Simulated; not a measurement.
# Be2Si (model cell, started as cuprite), mode at Γ of 91.5i cm⁻¹, pattern of space group no. 160: energy from the parent against largest atomic shift, fitted and tested on a withheld row

System: Be2Si (model cell, started as cuprite), mode at Γ of 91.5i cm⁻¹, pattern of space group no. 160, 2 Si and 4 Be in the cell. Cell as run: a = 4.925, b = 4.925, c = 4.925 Å, angles 90.0, 90.0, 90.0°, 6 atoms. From the study “What Be2Si (model cell, started as cuprite) distorts into”.

Method: DFT PBEsol, scalar-relativistic, plane waves, PAW. Settings shared by all rows: cutoff 420 eV. Each path keeps the symmetry of its pattern, so a lower phase may lie along a pattern not tried. The volume moved by more than a tenth on the k mesh of the start, so the energy gain is rough. The starting cell was built on a prototype and not taken from a measurement, so the phase need not exist.

Computed values, one withheld:

| largest atomic shift (Å) | energy from the parent (meV/atom) |
| --- | --- |
| 0 | 0.00 |
| 0.04 | ? |
| 0.08 | -0.56 |
| 0.14 | -1.58 |
| 0.22 | -3.11 |
| 0.32 | -3.88 |
| 0.45 | -0.56 |
| 0.6 | 10.90 |

What energy from the parent should the row at largest atomic shift = 0.04 Å hold? Fit a suitable law to the other rows.

**Law.** Measured from the parent, where it is zero, the energy is expanded in even powers of the amplitude, as for a mode whose two signs are alike. In symbols, E = c2 u² + c4 u⁴ + c6 u⁶, with energy from the parent in meV/atom.

**Fit.** Least squares on 6 rows gives c2 = -87.7948, c4 = 539.611 and c6 = -587.931.

| largest atomic shift (Å) | computed | fit | computed − fit |
| --- | --- | --- | --- |
| 0.08 | -0.56 | -0.540 | -0.020 |
| 0.14 | -1.58 | -1.518 | -0.062 |
| 0.22 | -3.11 | -3.052 | -0.058 |
| 0.32 | -3.88 | -3.963 | 0.083 |
| 0.45 | -0.56 | -0.533 | -0.027 |
| 0.6 | 10.90 | 10.897 | 0.003 |

The quadratic term is negative, so the parent is unstable along this mode; the fit's minimum lies at u = 0.311 Å, 3.98 meV/atom down.

**Prediction.** At largest atomic shift = 0.04 Å the law predicts -0.139 meV/atom. The computed value is -0.15 meV/atom, 0.011 below the prediction. The row lies between zero, where the law vanishes, and the first fitted row, so this is an interpolation. The miss is smaller than the rms residual of the fit, 0.051.

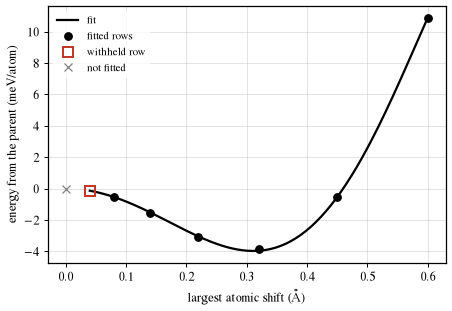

The rows, the fitted law and the withheld row.

Wall times in the study that this comes from, which may hold more runs than are used here (PBEsol, Be2Si, cutoff 420 eV), all on 8 threads of Arm Neoverse V2, shared host:

| run | atoms | k-mesh | q-mesh | runs | wall time |
| --- | --- | --- | --- | --- | --- |
| SCF | 6 | 4×4×4 | – | 1 | 0.81 s |
| cell relaxation | 6 | 6×6×6 | – | 3 | 1.2 to 12 s each |
| DFPT phonons | 6 | 6×6×6 | – | 1 | 8.6 s |
| DFPT phonons | 6 | 6×6×6 | 2×2×2 | 1 | 14 s |
| SCF | 12 | 6×6×6 | – | 25 | 0.93 to 4.5 s each |
| cell relaxation | 12 | 6×6×6 | – | 2 | 20 to 28 s each |
| SCF | 6 | 6×6×6 | – | 17 | 0.45 to 1.2 s each |
| cell relaxation | 6 | 8×8×10 | – | 1 | 5.2 s |

[Hosts, paths, dates, database ids (printed as entryN), source tags and the programs' standing remarks are cut or masked in the printed files.]
